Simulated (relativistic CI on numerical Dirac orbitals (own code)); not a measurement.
Relativistic CI calculation for Es⁹¹⁺

- system: Es⁹¹⁺.
- method: non-relativistic limit (c times 1000) of the Dirac-Coulomb CI, KLI orbitals optimised for each configuration (relativistic CI on numerical Dirac orbitals, in-house)

**Key numbers**

| quantity | value |
| --- | --- |
| outcome | converged |
| lowest level | 2s² 2p⁴ ³P₂ |
| first excited level | 2s² 2p⁴ ³P₁, 21 cm⁻¹ |
| levels computed | 1883 |
| SCF iterations | 217 |
| hardware | 1 CPU thread, shared host |
| wall time | 0.91 s |

**Notes**

Relativity is left out, which matters for an atom this heavy. To bear in mind: only a limited list of configurations is included, so lower levels can be missing.

**Input**
```
atom Es  Z=99  charge=91  electrons=8
nucleus A=252  rms_radius_fm=5.8505
hamiltonian dirac-coulomb  breit=off  qed=off  c_scale=1000
orbitals kli  potential=per-configuration
slater_scale 1
correlation none
mixing on
configurations
  [He] 2s2 2p4
  [He] 2s 2p5
  [He] 2p6
  [He] 2s2 2p3 3s
  [He] 2s2 2p3 3p
  [He] 2s2 2p3 3d
  [He] 2p5 3s
  [He] 2p5 3p
  [He] 2p5 3d
  [He] 2s 2p4 3s
  [He] 2s 2p4 3p
  [He] 2s 2p4 3d
  [He] 2s2 2p3 4s
  [He] 2s2 2p3 4p
  [He] 2s2 2p3 4d
  [He] 2s2 2p3 4f
  [He] 2s2 2p2 3s2
  [He] 2s2 2p2 3s 3p
  [He] 2s2 2p3 5s
  [He] 2s2 2p2 3s 3d
  [He] 2s2 2p3 5p
  [He] 2s2 2p2 3p2
  [He] 2s2 2p3 5d
  [He] 2s2 2p3 5f
  [He] 2s2 2p3 5g
  [He] 2s2 2p2 3p 3d
  [He] 2s 2p4 4s
  [He] 2s 2p3 3s2
  [He] 2s2 2p2 3d2
  [He] 2s 2p4 4p
  [He] 2s 2p4 4d
  [He] 2s 2p4 4f
  [He] 2s 2p3 3s 3p
  [He] 2s 2p3 3s 3d
  [He] 2s 2p3 3p2
  [He] 2s 2p3 3p 3d
end
```

The program writes its results to a structured record and prints no log; tables and figures of this report are taken from that record.

**The lowest 30 levels**

| Configuration | Level | E (keV) | LS purity (%) |
| --- | --- | --- | --- |
| 2s² 2p⁴ | ³P₂ | 0 | 100 |
| 2s² 2p⁴ | ³P₁ | 0.000002600 | 100 |
| 2s² 2p⁴ | ³P₀ | 0.000003901 | 100 |
| 2s² 2p⁴ | ¹D₂ | 0.05468 | 100 |
| 2s² 2p⁴ | ¹S₀ | 0.1172 | 98 |
| 2s 2p⁵ | ³P°₂ | 0.4422 | 100 |
| 2s 2p⁵ | ³P°₁ | 0.4422 | 100 |
| 2s 2p⁵ | ³P°₀ | 0.4422 | 100 |
| 2s 2p⁵ | ¹P°₁ | 0.5967 | 100 |
| 2p⁶ | ¹S₀ | 1.031 | 98 |
| 2s² 2p³ 3s | ⁵S°₂ | 16.66 | 99 |
| 2s² 2p³ 3s | ³S°₁ | 16.69 | 99 |
| 2s² 2p³ 3s | ³D°₃ | 16.75 | 99 |
| 2s² 2p³ 3s | ³D°₂ | 16.75 | 99 |
| 2s² 2p³ 3s | ³D°₁ | 16.75 | 99 |
| 2s² 2p³ 3s | ¹D°₂ | 16.77 | 99 |
| 2s² 2p³ 3s | ³P°₂ | 16.79 | 97 |
| 2s² 2p³ 3s | ³P°₁ | 16.79 | 97 |
| 2s² 2p³ 3s | ³P°₀ | 16.79 | 97 |
| 2s² 2p³ 3p | ⁵P₁ | 16.79 | 98 |
| 2s² 2p³ 3p | ⁵P₂ | 16.79 | 98 |
| 2s² 2p³ 3p | ⁵P₃ | 16.79 | 98 |
| 2s² 2p³ 3s | ¹P°₁ | 16.81 | 97 |
| 2s² 2p³ 3p | ³P₂ | 16.82 | 99 |
| 2s² 2p³ 3p | ³P₁ | 16.82 | 99 |
| 2s² 2p³ 3p | ³P₀ | 16.82 | 99 |
| 2s² 2p³ 3p | ¹P₁ | 16.87 | 98 |
| 2s² 2p³ 3p | ³D₁ | 16.87 | 98 |
| 2s² 2p³ 3p | ³D₂ | 16.87 | 98 |
| 2s² 2p³ 3p | ³D₃ | 16.87 | 98 |

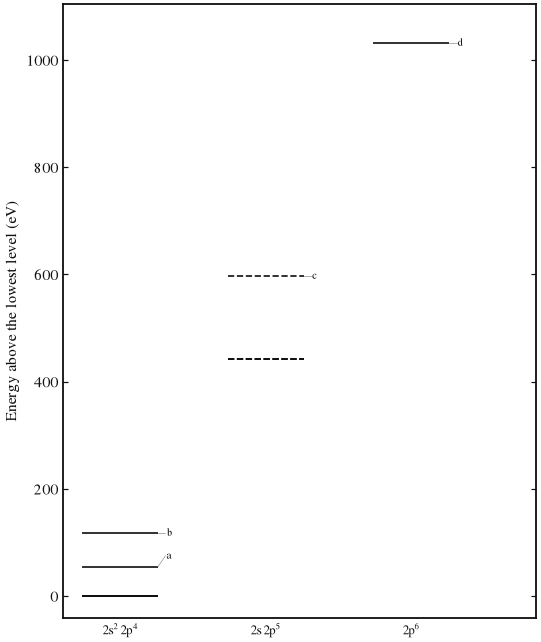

**Figure 1.** The lowest levels of Es XCII (Es⁹¹⁺), with 4 of them lettered. a: 2s² 2p⁴ ¹D₂ at 54.68 eV; b: 2s² 2p⁴ ¹S₀ at 117.2 eV; c: 2s 2p⁵ ¹P°₁ at 596.7 eV; d: 2p⁶ ¹S₀ at 1031 eV.
